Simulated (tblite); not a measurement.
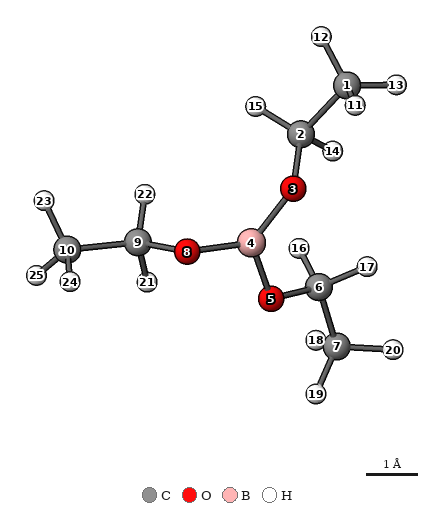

This is the input geometry for a relaxation of C$_{6}$H$_{15}$BO$_{3}$. Style: ball-and-stick. Shown at a tilt.

All numbers below come from GFN2-xTB geometry optimisation, gas phase in tblite 0.8.0.

```xyz
25

C     3.5374    0.1509   -0.1978
C     2.0239    0.0235   -0.5047
O     1.3999    0.3799    0.6594
B    -0.0450    0.3578    0.6545
O    -0.9144   -0.7657    0.9236
C    -0.4983   -1.9983    0.5090
C    -1.4426   -3.1210    0.7985
O    -0.6844    1.6882    0.7485
C    -1.4369    1.7967   -0.4174
C    -2.1847    3.1135   -0.5061
H     3.6783    0.6147    0.8201
H     3.9729    0.8010   -0.9703
H     3.9660   -0.8497   -0.1378
H     1.8611   -1.0855   -0.6443
H     1.8199    0.6296   -1.3863
H    -0.3792   -1.9611   -0.5859
H     0.4988   -2.3004    0.9206
H    -1.9324   -3.4797   -0.1527
H    -2.2543   -2.8208    1.4853
H    -0.8540   -3.9670    1.2433
H    -2.1694    0.9461   -0.3849
H    -0.8205    1.6071   -1.3085
H    -1.6544    3.8544   -1.1278
H    -2.3312    3.4943    0.5189
H    -3.1675    2.9158   -0.9481
```

> Where does the relaxation end?

The largest move after the best rigid fit is that of H14, 1.80 Å. Largest moves by element: H 1.80 Å, O 1.66 Å, B 1.11 Å, C 0.61 Å. Some distances before and after: B4–O8 1.479 → 1.362 Å, B4–O5 1.446 → 1.365 Å, C2–O3 1.368 → 1.416 Å, C1–H11 1.127 → 1.087 Å. Bond angles that change, for instance: B4–O8–C9 104.5° → 122.4°, O3–B4–O5 127.8° → 119.3°, O3–C2–H15 117.3° → 109.8°. Among other motions, groups turn about O3–B4 by about 105°, B4–O8 by about 70°, C1–C2 by about 55°. Over 147 geometry steps the energy falls by 2.319 eV. Cost: 1.1 s on 1 thread of AMD EPYC 9R45 96-Core Processor, on a shared host.

Step by step:

```csv
step,"E − E(0), eV"
0,0.0000
1,-0.6683
2,-0.8570
3,-0.9164
4,-0.9731
5,-0.9956
6,-1.0264
7,-1.0431
8,-1.0607
9,-1.0799
10,-1.1043
17,-1.3831
24,-1.6181
32,-1.7043
39,-1.8318
46,-1.9032
53,-2.0017
60,-2.1075
68,-2.1659
75,-2.2158
82,-2.2466
89,-2.2825
97,-2.3061
104,-2.3102
111,-2.3137
118,-2.3159
125,-2.3174
133,-2.3182
140,-2.3185
147,-2.3187
```

Final geometry:

```xyz
25

C     3.4625    0.4790    0.1740
C     2.3460    0.3935   -0.8598
O     1.3279   -0.4782   -0.4023
B     0.0167   -0.1169   -0.3481
O    -0.9013   -1.0024    0.1372
C    -0.5174   -2.2876    0.5892
C    -1.7475   -3.0142    1.1141
O    -0.3789    1.1133   -0.7780
C    -1.7313    1.5321   -0.7415
C    -1.8216    2.9396   -0.1654
H     3.0780    0.8821    1.1071
H     4.2558    1.1252   -0.1922
H     3.8689   -0.5106    0.3652
H     2.7338   -0.0185   -1.7994
H     1.9248    1.3838   -1.0554
H    -0.0649   -2.8419   -0.2418
H     0.2394   -2.1854    1.3760
H    -2.4938   -3.0924    0.3280
H    -2.1791   -2.4642    1.9462
H    -1.4728   -4.0108    1.4488
H    -2.3204    0.8300   -0.1443
H    -2.1096    1.5203   -1.7714
H    -1.2115    3.6206   -0.7532
H    -1.4613    2.9487    0.8601
H    -2.8535    3.2795   -0.1839
```

After the run, drawn alike:

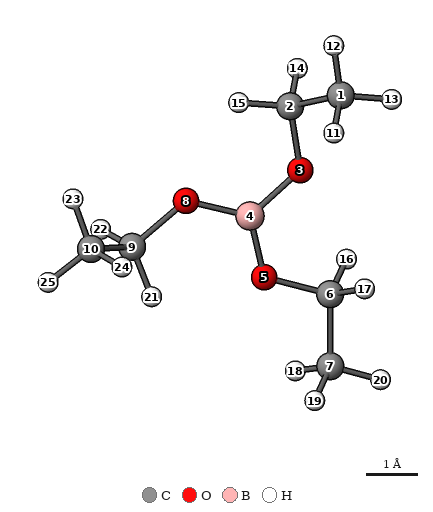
